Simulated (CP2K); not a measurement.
# C2H3BFN (SMILES FB1C=NC1): B3LYP/6-31G(d) (spherical functions)

What is the vertical ionisation energy of C2H3BFN at B3LYP/6-31G* (spherical functions)? 

Program for the calculation: CP2K 2026.2.

3 further runs of the same task are left out: 1 that didn't finish, 2 set aside as unsound or not needed. Runs told in other sessions of the task aren't counted.

### 1 The molecule

C2H3BFN has 8 atoms, charge 0, and is taken as a singlet. SMILES: `FB1C=NC1`. The coordinates come from a PBE0-D4/def2-TZVP relaxation.

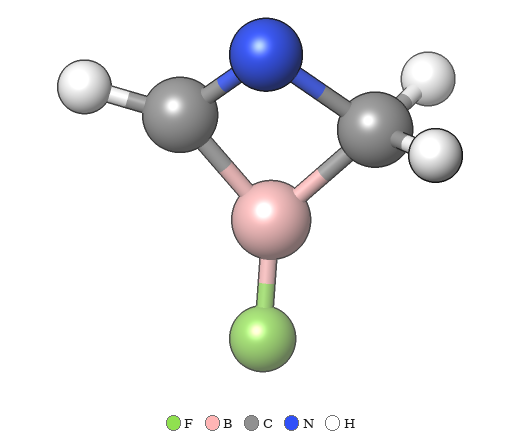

The structure, seen from a chosen angle (fluorine green, boron pink, carbon grey, nitrogen blue, hydrogen white).

### 2 The energy at B3LYP/6-31G(d) (spherical functions)

mol.inp reads:

```
&GLOBAL
   PROJECT mol
   RUN_TYPE ENERGY
   PRINT_LEVEL MEDIUM
&END GLOBAL

&FORCE_EVAL
   METHOD QUICKSTEP
   &DFT
      BASIS_SET_FILE_NAME ./6_31gs.basis
      POTENTIAL_FILE_NAME POTENTIAL
      &QS
         METHOD GAPW
         EPS_DEFAULT 1.0E-10
      &END QS
      &MGRID
         CUTOFF 280
         REL_CUTOFF 50
         NGRIDS 4
      &END MGRID
      ! cluster boundary conditions
      &POISSON
         PERIODIC NONE
         POISSON_SOLVER MULTIPOLE
      &END POISSON
      ! self-consistent field
      &SCF
         SCF_GUESS ATOMIC
         EPS_SCF 1.0E-06
         MAX_SCF 40
         &OT
            MINIMIZER DIIS
            PRECONDITIONER FULL_ALL
         &END OT
         &OUTER_SCF
            EPS_SCF 1.0E-06
            MAX_SCF 5
         &END OUTER_SCF
      &END SCF
      &XC
         &XC_FUNCTIONAL
            &HYB_GGA_XC_B3LYP
            &END HYB_GGA_XC_B3LYP
         &END XC_FUNCTIONAL
         &HF
            FRACTION 0.2
            &SCREENING
               EPS_SCHWARZ 1.0E-10
            &END SCREENING
            &MEMORY
               MAX_MEMORY 1050
            &END MEMORY
         &END HF
      &END XC
      &PRINT
         &MOMENTS
            PERIODIC F
            REFERENCE COM
            MAX_MOMENT 1
         &END MOMENTS
         &MO_CUBES
            NLUMO 5
            NHOMO -1
            WRITE_CUBE F
         &END MO_CUBES
         &LOWDIN ON
         &END LOWDIN
         &HIRSHFELD OFF
         &END HIRSHFELD
      &END PRINT
   &END DFT
   &SUBSYS
      &CELL
         ABC 9 10.6 10.1
         PERIODIC NONE
      &END CELL
      &COORD
         F      5.050750     3.948600     6.602300
         B      4.813450     4.651100     5.520100
         C      5.156550     6.084400     5.029700
         N      5.141450     5.684500     3.802700
         C      4.535850     4.315300     4.001600
         H      5.494050     7.076800     5.317800
         H      5.094650     3.523200     3.497700
         H      3.505950     4.306200     3.643600
      &END COORD
      &KIND F
         BASIS_SET 6-31Gs
         POTENTIAL ALL
         LEBEDEV_GRID 194
         RADIAL_GRID 100
      &END KIND
      &KIND B
         BASIS_SET 6-31Gs
         POTENTIAL ALL
         LEBEDEV_GRID 194
         RADIAL_GRID 100
      &END KIND
      &KIND C
         BASIS_SET 6-31Gs
         POTENTIAL ALL
         LEBEDEV_GRID 194
         RADIAL_GRID 100
      &END KIND
      &KIND N
         BASIS_SET 6-31Gs
         POTENTIAL ALL
         LEBEDEV_GRID 194
         RADIAL_GRID 100
      &END KIND
      &KIND H
         BASIS_SET 6-31Gs
         POTENTIAL ALL
         LEBEDEV_GRID 194
         RADIAL_GRID 100
      &END KIND
   &END SUBSYS
&END FORCE_EVAL
```

Started as:

```bash
OMP_NUM_THREADS=1 cp2k.psmp -i mol.inp > mol.out 2>&1
```

What it wrote:

```text
CP2K| version string:                                       CP2K version 2026.2
[...]
 GLOBAL| Method name                                                        CP2K
[...]
 GLOBAL| Run type                                                         ENERGY
[...]
 DFT| Spin restricted Kohn-Sham (RKS) calculation                            RKS
 DFT| Multiplicity                                                             1
[...]
 DFT| Charge                                                                   0
[...]
 FUNCTIONAL| HYB_GGA_XC_B3LYP:
[...]
 QS| Method:                                                                GAPW
[...]
 QS| Density cutoff [a.u.]:                                                140.0
[...]
 QS| Relative density cutoff [a.u.]:                                        25.0
[...]
                             - Atoms:                                          8
[...]
                             - Spherical basis functions:                     76
[...]
 Number of electrons:                                                         36
[...]
     1 OT DIIS     0.15E+00    3.7     0.27497799      -245.3948163691 -2.45E+02
[...]
     3 OT DIIS     0.15E+00    1.0     0.00000075      -257.4509481391 -1.42E-09
  *** SCF run converged in     3 steps ***
[...]
  Overlap energy of the core charge distribution:               0.00001219598992
  Self energy of the core charge distribution:               -231.07221935150028
  Core Hamiltonian energy:                                    -31.53305044580471
  Hartree energy:                                              69.26680416536985
  Exchange-correlation energy:                                 -9.93952914687369
  Hartree-Fock Exchange energy:                                -6.40574426087232
[...]
                     Mulliken Population Analysis
 #  Atom  Element  Kind  Atomic population                           Net charge
       1     F        1          9.206105                             -0.206105
       2     B        2          4.608010                              0.391990
       3     C        3          6.061146                             -0.061146
       4     N        4          7.275040                             -0.275040
       5     C        3          6.319753                             -0.319753
       6     H        5          0.854952                              0.145048
       7     H        5          0.842823                              0.157177
       8     H        5          0.832173                              0.167827
 # Total charge                             36.000000                  0.000000
[...]
  Dipole moment [Debye]
    X= -0.5661658E+00 Y= -0.1437827E+00 Z=  0.6294096E+00  Total=      0.8587046
[...]
 WARNING : did not converge in ot_eigensolver
 number of iterations          299  exceeded maximum
 current gradient / target gradient   2.5122239435078204E-005  /    1.0000000000000001E-005
[...]
 HOMO - LUMO gap [eV] :    5.429345
 ENERGY| Total FORCE_EVAL ( QS ) energy [hartree]           -257.450948139115440
[...]
```

It took 49 s on 1 thread of Arm Neoverse V2, shared host; peak memory 0.58 GiB.

### 3 The doublet cation at the same level

qs.inp reads:

```
&GLOBAL
    PROJECT qs
    RUN_TYPE ENERGY
    PRINT_LEVEL MEDIUM
&END GLOBAL

&FORCE_EVAL
    METHOD QUICKSTEP
    &DFT
        BASIS_SET_FILE_NAME ./6_31gs.basis
        POTENTIAL_FILE_NAME POTENTIAL
        CHARGE 1
        MULTIPLICITY 2
        UNRESTRICTED_KOHN_SHAM T
        # Quickstep
        &QS
            METHOD GAPW
            EPS_DEFAULT 1.0E-10
        &END QS
        &MGRID
            CUTOFF 280
            REL_CUTOFF 50
            NGRIDS 4
        &END MGRID
        # cluster boundary conditions
        &POISSON
            PERIODIC NONE
            POISSON_SOLVER MULTIPOLE
        &END POISSON
        &SCF
            SCF_GUESS ATOMIC
            EPS_SCF 1.0E-06
            MAX_SCF 60
            ADDED_MOS 3
            &DIAGONALIZATION
                ALGORITHM STANDARD
            &END DIAGONALIZATION
            &MIXING
                METHOD DIRECT_P_MIXING
                ALPHA 0.4
            &END MIXING
        &END SCF
        &XC
            &XC_FUNCTIONAL
                &HYB_GGA_XC_B3LYP
                &END HYB_GGA_XC_B3LYP
            &END XC_FUNCTIONAL
            &HF
                FRACTION 0.2
                &SCREENING
                    EPS_SCHWARZ 1.0E-10
                    SCREEN_ON_INITIAL_P F
                &END SCREENING
                &INTERACTION_POTENTIAL
                    POTENTIAL_TYPE COULOMB
                &END INTERACTION_POTENTIAL
                &MEMORY
                    MAX_MEMORY 1050
                &END MEMORY
            &END HF
        &END XC
        &PRINT
            &MOMENTS
                PERIODIC F
                REFERENCE COM
                MAX_MOMENT 1
            &END MOMENTS
            &MO ON
                ENERGIES T
                OCCUPATION_NUMBERS T
                NDIGITS 6
                &EACH
                    QS_SCF 0
                &END EACH
                ADD_LAST NUMERIC
            &END MO
            &LOWDIN ON
            &END LOWDIN
            &HIRSHFELD OFF
            &END HIRSHFELD
            &MO_MOLDEN ON
                NDIGITS 8
            &END MO_MOLDEN
        &END PRINT
    &END DFT
    # atoms, cell and kinds
    &SUBSYS
        # vacuum box
        &CELL
            ABC [angstrom] 9 10.6 10.1
            PERIODIC NONE
        &END CELL
        &COORD
            F      0.213200    -1.007300     1.918400
            B     -0.024100    -0.304800     0.836200
            C      0.319000     1.128500     0.345800
            N      0.303900     0.728600    -0.881200
            C     -0.301700    -0.640600    -0.682300
            H      0.656500     2.120900     0.633900
            H      0.257100    -1.432700    -1.186200
            H     -1.331600    -0.649700    -1.040300
        &END COORD
        &TOPOLOGY
            &CENTER_COORDINATES
            &END CENTER_COORDINATES
        &END TOPOLOGY
        &KIND F
            BASIS_SET 6-31Gs
            POTENTIAL ALL
            LEBEDEV_GRID 194
            RADIAL_GRID 100
        &END KIND
        &KIND B
            BASIS_SET 6-31Gs
            POTENTIAL ALL
            LEBEDEV_GRID 194
            RADIAL_GRID 100
        &END KIND
        &KIND C
            BASIS_SET 6-31Gs
            POTENTIAL ALL
            LEBEDEV_GRID 194
            RADIAL_GRID 100
        &END KIND
        &KIND N
            BASIS_SET 6-31Gs
            POTENTIAL ALL
            LEBEDEV_GRID 194
            RADIAL_GRID 100
        &END KIND
        &KIND H
            BASIS_SET 6-31Gs
            POTENTIAL ALL
            LEBEDEV_GRID 194
            RADIAL_GRID 100
        &END KIND
    &END SUBSYS
&END FORCE_EVAL
```

Started as:

```bash
OMP_NUM_THREADS=1 cp2k.psmp -i qs.inp -o qs.out
```

What it wrote, cut to the lines that bear on the results:

```text
CP2K| version string:                                       CP2K version 2026.2
[...]
 GLOBAL| Method name                                                        CP2K
[...]
 GLOBAL| Run type                                                         ENERGY
[...]
 DFT| Spin unrestricted (spin-polarized) Kohn-Sham calculation               UKS
 DFT| Multiplicity                                                             2
[...]
 DFT| Charge                                                                   1
[...]
 FUNCTIONAL| HYB_GGA_XC_B3LYP:
[...]
 QS| Method:                                                                GAPW
[...]
 QS| Density cutoff [a.u.]:                                                140.0
[...]
 QS| Relative density cutoff [a.u.]:                                        25.0
[...]
                             - Atoms:                                          8
[...]
                             - Spherical basis functions:                     76
[...]
 Number of electrons:                                                         18
[...]
     1 P_Mix/Diag. 0.40E+00    4.5     0.40415648      -253.9856037700 -2.54E+02
[...]
    28 DIIS/Diag.  0.97E-06    1.8     0.00000039      -257.0945867829 -2.16E-12
  *** SCF run converged in    28 steps ***
[...]
  Overlap energy of the core charge distribution:               0.00001219598992
  Self energy of the core charge distribution:               -231.07221935150028
  Core Hamiltonian energy:                                    -31.97339119127829
  Hartree energy:                                              69.73454439818468
  Exchange-correlation energy:                                 -9.65145873792027
  Hartree-Fock Exchange energy:                                -6.33779291395118
[...]
  Ideal and single determinant S**2 :                    0.750000       0.758685
[...]
                     Mulliken Population Analysis
 #  Atom  Element  Kind  Atomic population (alpha,beta) Net charge  Spin moment
       1     F        1         4.569388     4.555676    -0.125064     0.013712
       2     B        2         2.263196     2.123499     0.613304     0.139697
[...]
  Dipole moment [Debye]
    X= -0.5931048E+00 Y=  0.2008457E+01 Z= -0.2122716E+01  Total=      2.9818781
 ENERGY| Total FORCE_EVAL ( QS ) energy [hartree]           -257.094586782901104
[...]
```

Run time: 54 s. Hardware: 1 thread of Arm Neoverse V2, shared host; peak memory 0.71 GiB.

### 4 What came out

At B3LYP/6-31G* (spherical functions):

```
                                          quantity          value
                     singlet C2H3BFN: total energy  -257.45095 Eh
                    singlet C2H3BFN: dipole moment         0.86 D
                      singlet C2H3BFN: HOMO energy       -7.00 eV
                      singlet C2H3BFN: LUMO energy       -1.57 eV
                    singlet C2H3BFN: HOMO–LUMO gap        5.43 eV
                      doublet cation: total energy  -257.09459 Eh
doublet cation: HOMO energy (highest over α and β)      -15.52 eV
 doublet cation: LUMO energy (lowest over α and β)      -12.35 eV
                              doublet cation: ⟨S²⟩          0.759
vertical ionisation energy (to the doublet cation)       9.697 eV
```

**Reading.** Removing an electron at fixed nuclei costs 9.70 eV (936 kJ/mol). −ε(HOMO) before ionisation, 7.00 eV, is 2.70 eV below this ionisation energy.
